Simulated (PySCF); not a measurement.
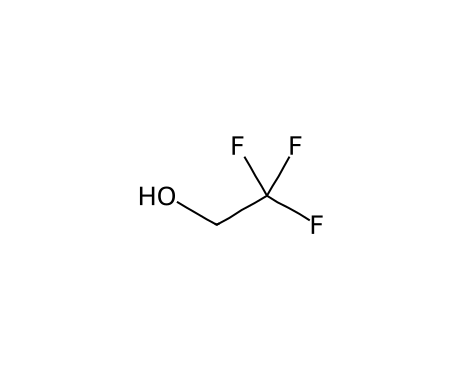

Figure made from data computed with PySCF.

2D structure.

Question: Give its SMILES.

Answer: OCC(F)(F)F

Question: What is the molecular formula?

Answer: C2H3F3O.

Question: An optimisation with PBE0-D3(BJ)/def2-SVP gave a structure of which point group?

Answer: C1.

Time and hardware: the PBE0-D3(BJ)/def2-SVP geometry optimisation behind this (9 atoms in its input) took 17 s of wall time on one thread (processor not recorded).
